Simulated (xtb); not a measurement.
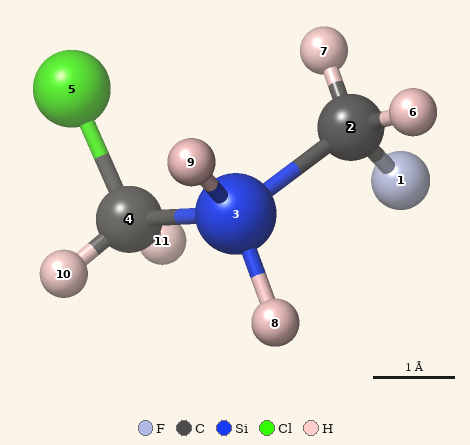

*The structure as given in the input (ball-and-stick view, seen at a tilt; atoms are numbered from 1 in the order of the input).*

## C2H6ClFSi: geometry relaxation (part 1 of 3)

C2H6ClFSi, multiplicity 3, computed with GFN2-xTB, ALPB solvent benzene (xtb 6.7.1).

The geometry was optimised with GFN2-xTB.

Log
```
* xtb version 6.7.1
   ID    Z sym.   atoms
    1    9 F      1
    2    6 C      2, 4
    3   14 Si     3
    4   17 Cl     5
    5    1 H      6-11

           -------------------------------------------------
          |                Calculation Setup                |
           -------------------------------------------------

          program call               : xtb struc.sdf --cycles 500 --acc 30 --input detailed.inp --gfn 2 -o sloppy --cma --pop --chrg 0 -u 2 --alpb benzene
          coordinate file            : struc.sdf
          omp threads                :                     1

           -------------------------------------------------
          |                 G F N 2 - x T B                 |
           -------------------------------------------------

      * Hamiltonian:
        H0-scaling (s, p, d)           1.850000    2.230000    2.230000
        zeta-weighting                 0.500000
      * Dispersion:
        s8                             2.700000
        a1                             0.520000
        a2                             5.000000
        s9                             5.000000
      * Repulsion:
        kExp                           1.500000    1.000000
        rExp                           1.000000
      * Coulomb:
        alpha                          2.000000
        third order                    shell-resolved
        anisotropic                    true
        a3                             3.000000
        a5                             4.000000
        cn-shift                       1.200000
        cn-exp                         4.000000
        max-rad                        5.000000

      * Solvation model:               ALPB
        Solvent                        benzene
        Parameter file                 internal GFN2-xTB/ALPB
        Dielectric constant                7.0000E+00
        Reference state                gsolv [1 M gas/solution]
        Free energy shift                  4.6744E-03 Eh       2.9333E+00 kcal/mol
        Temperature                        2.9815E+02 K
        Density                            8.6700E-01 kg/L
        Solvent mass                       7.8110E+01 g/mol
        Interaction kernel             P16
        Born radius scaling (c1)           1.6914E+00
        Born radii integrator          GBOBC
        Born offset                        0.0000E+00 a0       0.0000E+00 AA
        H-bond correction              false
        Ion screening                  false
        Surface tension                    1.0000E-05 Eh       1.5569E+01 dyn/cm
        Grid points                               230 per atom

          ...................................................
          :                      SETUP                      :
          :.................................................:
          :  # basis functions                  38          :
          :  # atomic orbitals                  36          :
          :  # shells                           18          :
          :  # electrons                        32          :
          :  max. iterations                   250          :
          :  Hamiltonian                  GFN2-xTB          :
          :  restarted?                      false          :
          :  GBSA solvation                   true          :
          :  PC potential                    false          :
          :  electronic temp.          300.0000000     K    :
          :  accuracy                   30.0000000          :
          :  -> integral cutoff          0.2000000E+02      :
          :  -> integral neglect         0.3000000E-06      :
          :  -> SCF convergence          0.3000000E-04 Eh   :
          :  -> wf. convergence          0.3000000E-02 e    :
          :  Broyden damping             0.4000000          :
          :  net charge                          0          :
          :  unpaired electrons                  2          :
          ...................................................

 iter      E             dE          RMSdq      gap      omega  full diag
   1    -18.1072689 -0.181073E+02  0.679E+00    0.66       0.0  T
   2    -18.0987407  0.852816E-02  0.505E+00    0.08       1.0  T
   3    -18.1765468 -0.778061E-01  0.445E+00    0.74       1.0  T
   4    -18.2374301 -0.608833E-01  0.259E+00    0.42       1.0  T
   5    -18.2131952  0.242350E-01  0.270E+00    0.64       1.0  T
   6    -18.2343474 -0.211522E-01  0.201E+00    0.54       1.0  T
   7    -18.2415152 -0.716774E-02  0.154E+00    0.50       1.0  T
   8    -18.2427880 -0.127280E-02  0.132E+00    0.53       1.0  T
   9    -18.2450031 -0.221517E-02  0.105E+00    0.57       1.0  T
  10    -18.2461950 -0.119184E-02  0.798E-01    0.55       1.0  T
  11    -18.2223049  0.238901E-01  0.192E+00    0.59       1.0  T
  12    -18.2461975 -0.238926E-01  0.406E-01    0.57       1.0  T
  13    -18.2466467 -0.449227E-03  0.148E-01    0.57       1.0  T
  14    -18.2466502 -0.349977E-05  0.124E-01    0.57       1.0  T
  15    -18.2465570  0.931422E-04  0.131E-01    0.56       1.0  T
  16    -18.2465857 -0.287017E-04  0.111E-01    0.56       1.0  T
  17    -18.2466221 -0.363794E-04  0.788E-02    0.56       1.0  T
  18    -18.2466451 -0.229991E-04  0.431E-02    0.56       1.0  T
  19    -18.2466476 -0.246063E-05  0.374E-02    0.57       1.0  T
  20    -18.2466563 -0.876006E-05  0.422E-03    0.57       7.1  T
  21    -18.2466564 -0.481874E-07  0.195E-03    0.57      15.5  T

   *** convergence criteria satisfied after 21 iterations ***

         #    Occupation            Energy/Eh            Energy/eV
      -------------------------------------------------------------
         1        2.0000           -1.0681493             -29.0658
       ...           ...                  ...                  ...
        11        2.0000           -0.4696044             -12.7786
        12        2.0000           -0.4610175             -12.5449
        13        2.0000           -0.4366238             -11.8811
        14        2.0000           -0.4311577             -11.7324
        15        1.9684           -0.4187390             -11.3945
        16        1.0316           -0.4122346             -11.2175
        17        1.0000           -0.1972251              -5.3668 (HOMO)
        18        0.0000           -0.1764084              -4.8003 (LUMO)
        19        0.0000           -0.1715673              -4.6686
        20                         -0.1485196              -4.0414
        21                         -0.0754630              -2.0535
        22                         -0.0533795              -1.4525
       ...                                ...                  ...
        36                          0.7050290              19.1848
      -------------------------------------------------------------
                  HL-Gap            0.0208167 Eh            0.5665 eV
             Fermi-level           -0.3011532 Eh           -8.1948 eV

 transition dipole moment (au) for excitation:          16          17
     X       Y       Z
   0.5140  -0.2626   0.0640  total (au/Debye):    0.581   1.476
 dE (eV)             :    5.851
 oscillator strength :  0.68359E-01

 SCC (total)                   0 d,  0 h,  0 min,  0.008 sec
 SCC setup                      ...        0 min,  0.000 sec (  2.298%)
 Dispersion                     ...        0 min,  0.000 sec (  0.403%)
 classical contributions        ...        0 min,  0.000 sec (  0.084%)
 integral evaluation            ...        0 min,  0.001 sec (  8.729%)
 iterations                     ...        0 min,  0.005 sec ( 60.721%)
 molecular gradient             ...        0 min,  0.001 sec ( 15.897%)
 printout                       ...        0 min,  0.001 sec ( 11.738%)

         :::::::::::::::::::::::::::::::::::::::::::::::::::::
         ::                     SUMMARY                     ::
         :::::::::::::::::::::::::::::::::::::::::::::::::::::
         :: total energy             -18.128293273975 Eh    ::
         :: w/o Gsasa/hb/shift       -18.123959100999 Eh    ::
         :: gradient norm              0.111133349669 Eh/a0 ::
         :: HOMO-LUMO gap              0.566450282906 eV    ::
         ::.................................................::
         :: SCC energy               -18.246646031508 Eh    ::
         :: -> isotropic ES            0.022505854924 Eh    ::
         :: -> anisotropic ES          0.000955542216 Eh    ::
         :: -> anisotropic XC         -0.009328403546 Eh    ::
         :: -> dispersion             -0.006682846978 Eh    ::
         :: -> Gsolv                  -0.006197661485 Eh    ::
         ::    -> Gelec               -0.001863488509 Eh    ::
         ::    -> Gsasa               -0.009008621602 Eh    ::
         ::    -> Ghb                  0.000000000000 Eh    ::
         ::    -> Gshift               0.004674448626 Eh    ::
         :: repulsion energy           0.118352757533 Eh    ::
         :: add. restraining           0.000000000000 Eh    ::
         :: total charge              -0.000000000000 e     ::
         :::::::::::::::::::::::::::::::::::::::::::::::::::::

      -----------------------------------------------------------
     |                   =====================                   |
     |                        A N C O P T                        |
     |                   =====================                   |
     |               Approximate Normal Coordinate               |
     |                Rational Function Optimizer                |
      -----------------------------------------------------------

          ...................................................
          :                      SETUP                      :
          :.................................................:
          :   optimization level            sloppy          :
          :   max. optcycles                   500          :
          :   ANC micro-cycles                  50          :
          :   degrees of freedom                27          :
          :.................................................:
          :   RF solver                   davidson          :
          :   write xtbopt.log                true          :
          :   linear?                        false          :
          :   energy convergence         0.1000000E-03 Eh   :
          :   grad. convergence          0.6000000E-02 Eh/α :
          :   maximum RF displ.          1.0000000          :
          :   Hlow (freq-cutoff)         0.1000000E-01      :
          :   Hmax (freq-cutoff)         5.0000000          :
          :   S6 in model hess.         20.0000000          :
          ...................................................

generating ANC from exact Hessian ...
Using Lindh-Hessian (1995)
 Shifting diagonal of input Hessian by    6.8899620422711028E-003
 Lowest  eigenvalues of input Hessian
    0.000000    0.000000    0.000000    0.000000    0.000000    0.000000
    0.010000    0.010768    0.011124    0.017439    0.018687    0.021609
    0.027354    0.031077    0.039993    0.041085    0.051593    0.079471
 Highest eigenvalues
    0.875624    0.930521    1.048708    1.054469    1.070759    1.366673

........................................................................
.............................. CYCLE    1 ..............................
........................................................................

 iter      E             dE          RMSdq      gap      omega  full diag
   1    -18.2466564 -0.182467E+02  0.166E-03    0.57       0.0  T
   2    -18.2466561  0.284486E-06  0.542E-03    0.57       5.6  T
   3    -18.2466564 -0.292774E-06  0.112E-03    0.57      27.0  T
     SCC iter.                  ...        0 min,  0.001 sec
     gradient                   ...        0 min,  0.001 sec
 * total energy  :   -18.1282933 Eh     change        0.1161741E-08 Eh
   gradient norm :     0.1111641 Eh/α   predicted     0.0000000E+00 (-100.00%)
   displ. norm   :     0.5057988 α      lambda       -0.3440448E-01
   maximum displ.:     0.3381382 α      in ANC's #8, #7, #14, ...

........................................................................
.............................. CYCLE    2 ..............................
........................................................................

 iter      E             dE          RMSdq      gap      omega  full diag
   1    -18.2396335 -0.182396E+02  0.242E+00    1.26       0.0  T
   2    -18.2111346  0.284989E-01  0.273E+00    0.73       1.0  T
   3    -18.2621061 -0.509715E-01  0.131E+00    1.10       1.0  T
   4    -18.2583271  0.377898E-02  0.107E+00    1.12       1.0  T
   5    -18.2628246 -0.449755E-02  0.636E-01    1.09       1.0  T
   6    -18.2637505 -0.925920E-03  0.337E-01    1.04       1.0  T
   7    -18.2642133 -0.462734E-03  0.190E-01    1.06       1.0  T
   8    -18.2642394 -0.261476E-04  0.850E-02    1.06       1.0  T
   9    -18.2642257  0.137783E-04  0.959E-02    1.05       1.0  T
  10    -18.2642580 -0.323170E-04  0.345E-02    1.05       1.0  T
  11    -18.2642651 -0.712654E-05  0.101E-02    1.06       3.0  T
  12    -18.2642656 -0.537536E-06  0.480E-03    1.06       6.3  T
     SCC iter.                  ...        0 min,  0.003 sec
     gradient                   ...        0 min,  0.001 sec
 * total energy  :   -18.1553580 Eh     change       -0.2706474E-01 Eh
   gradient norm :     0.0828288 Eh/α   predicted    -0.2160313E-01 ( -20.18%)
   displ. norm   :     0.6630632 α      lambda       -0.3016450E-01
   maximum displ.:     0.4238708 α      in ANC's #7, #8, #14, ...

........................................................................
.............................. CYCLE    3 ..............................
........................................................................

 iter      E             dE          RMSdq      gap      omega  full diag
   1    -18.2523466 -0.182523E+02  0.260E+00    2.35       0.0  T
   2    -18.2374766  0.148700E-01  0.299E+00    1.42       1.0  T
   3    -18.2777532 -0.402766E-01  0.139E+00    1.93       1.0  T
   4    -18.2732205  0.453269E-02  0.108E+00    2.00       1.0  T
   5    -18.2788986 -0.567804E-02  0.496E-01    1.92       1.0  T
   6    -18.2793908 -0.492215E-03  0.229E-01    1.95       1.0  T
   7    -18.2796926 -0.301795E-03  0.128E-01    1.91       1.0  T
   8    -18.2797335 -0.409122E-04  0.541E-02    1.93       1.0  T
   9    -18.2797435 -0.100240E-04  0.306E-02    1.93       1.0  T
  10    -18.2797473 -0.376185E-05  0.183E-02    1.93       1.6  T
  11    -18.2797485 -0.119931E-05  0.105E-02    1.93       2.9  T
     SCC iter.                  ...        0 min,  0.003 sec
     gradient                   ...        0 min,  0.001 sec
 * total energy  :   -18.1759761 Eh     change       -0.2061813E-01 Eh
   gradient norm :     0.0786340 Eh/α   predicted    -0.2171321E-01 (   5.31%)
   displ. norm   :     0.4017878 α      lambda       -0.1379208E-01
   maximum displ.:     0.2573722 α      in ANC's #7, #6, #5, ...

........................................................................
.............................. CYCLE    4 ..............................
........................................................................
```

The xtb run behind this (11 atoms in its input) took 0.08 s of wall time on one thread of Arm Neoverse V2. Command: `xtb struc.sdf --cycles 500 --acc 30 --input detailed.inp --gfn 2 -o sloppy --cma --pop --chrg 0 -u 2 --alpb benzene > xtb.out`. The host was shared with other jobs, which can slow a run.
